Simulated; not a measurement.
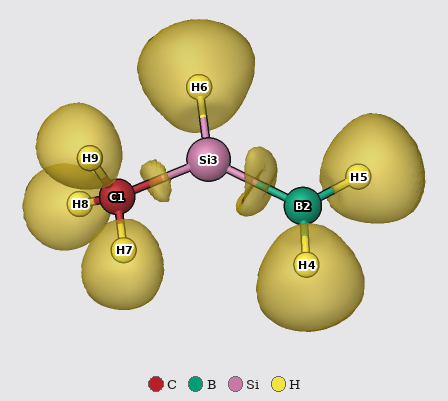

Figure 1: CH6BSi (doublet). Isosurface of the electron localisation function at 0.9 (yellow), seen at an oblique angle. Only the valence region is drawn (cores and ρ < 0.01 e/Å³ removed).

Geometry: r2SCAN-D4/def2-SVP.

Level of theory: isolated molecule in a Gaussian basis; Kohn-Sham density functional theory, functional PBE0.

Input file:

```
crystal:
  periodic: [false, false, false]
  atoms:
    - {symbol: C, position_ang: [-1.222733, -0.345093, -0.488726]}
    - {symbol: B, position_ang: [-0.453713, 1.426101, 2.295222]}
    - {symbol: Si, position_ang: [-0.774790, 1.241368, 0.405760]}
    - {symbol: H, position_ang: [-0.535939, 0.457476, 3.014301]}
    - {symbol: H, position_ang: [-0.171404, 2.505015, 2.759126]}
    - {symbol: H, position_ang: [-0.695345, 2.384364, -0.556222]}
    - {symbol: H, position_ang: [-1.278263, -1.191520, 0.211883]}
    - {symbol: H, position_ang: [-0.477322, -0.582724, -1.266132]}
    - {symbol: H, position_ang: [-2.196448, -0.248248, -0.997703]}
basis:
  gaussian: {orbitals: def2-TZVPD}
magnetization: {spin_polarized: true, initial_magnetization: 1}
hamiltonian: {xc: {name: PBE0}}
output: {forces: true, orbitals: {seedname: orbitals}}
```

Launched as:

```sh
dft run input.yaml --threads 1 --pin off --max-ram 2610MiB --events-out events.jsonl --progress --plain --runs-dir runs
```

### Identify the bonds, lone pairs and shells in this picture.

At this value the surface marks out one region between bonded B–Si atoms (shared pairs), one region between bonded C–Si atoms (shared pairs) and six regions around hydrogen nuclei.

Values along some short contacts:
C–Si (1.88 Å): the ELF peaks at about 0.95 between the atoms (a shared electron pair). Si–B (1.93 Å): the ELF peaks at about 0.95 between the atoms, as expected for a covalent bond.

Cost: the run behind this (9 atoms in its input) took 9.3 s on one thread of Arm Neoverse V1. The host was shared, so the time is rough. The program was a development build.
